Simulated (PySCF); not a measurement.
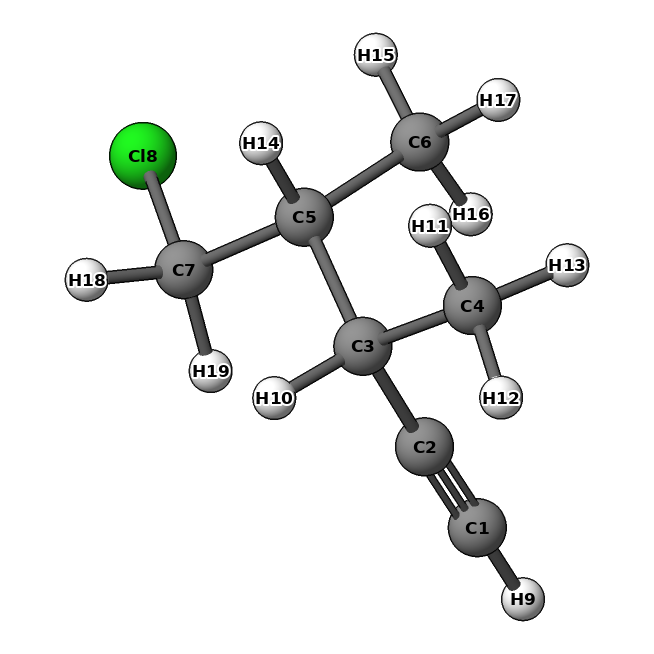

The questions are on isotropic NMR shieldings of the C atoms. Geometry: an image of a reaction path computed with GFN2-xTB, not a minimum. Level of theory: GIAO PBE0/pcSseg-1 NMR shielding, non-relativistic, gas phase (PySCF 2.14.0).

List the isotropic NMR shieldings of the C atoms.

| atom | σ (ppm) |
| --- | --- |
| C1 | 107.8 |
| C2 | 96.5 |
| C3 | 154.9 |
| C4 | 164.6 |
| C5 | 145.4 |
| C6 | 174.3 |
| C7 | 132.9 |

Cost: the PBE0/pcSseg-1 NMR shielding run behind this (19 atoms in its input) took 91 s (wall time) on one thread (processor not recorded).
